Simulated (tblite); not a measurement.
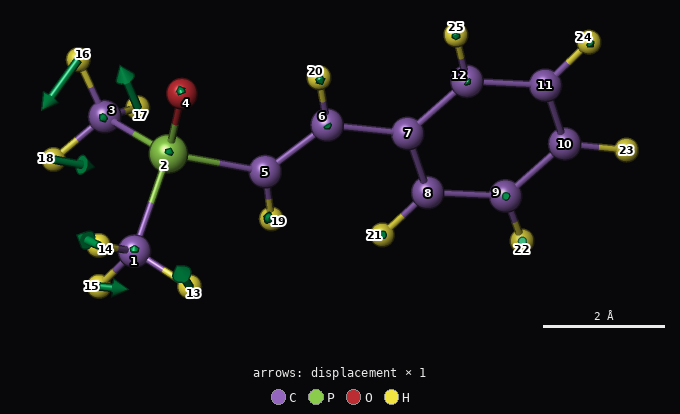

A relaxation of C10H13OP. The starting structure is drawn; green arrows show the displacements, at their true length. The two geometries are superimposed by the best rigid fit.

The picture is a ball-and-stick view, seen at a tilt.

Level of theory: tblite, GFN2-xTB geometry optimisation, gas phase. 

Q: Atoms of which element are displaced furthest, and by how much?

A: Hydrogen: up to 1.07 Å, against 0.15 Å for oxygen.

Q: What did the optimiser do to the structure, and how much energy did it gain?

A: The largest move after the best rigid fit is that of H16, 1.07 Å. By element the largest moves are H 1.07 Å, O 0.15 Å, C 0.13 Å, P 0.12 Å. Near-neighbour distances that change, for instance: C3–H18 1.125 → 1.086 Å, C10–H23 1.111 → 1.080 Å, C1–H13 1.116 → 1.088 Å, P2–O4 1.495 → 1.468 Å. Among the angles between lasting bonds that change: O4–P2–C5 106.9° → 114.3°, C1–P2–C3 111.8° → 104.5°, P2–C3–H17 112.7° → 107.8°. Among other motions, torsion angles change about P2–C3 by about 55°, C1–P2 by about 35°. The energy falls by 0.373 eV in 145 geometry steps. The run took 1.5 s on 1 thread of Intel(R) Xeon(R) 6975P-C, on a shared host.
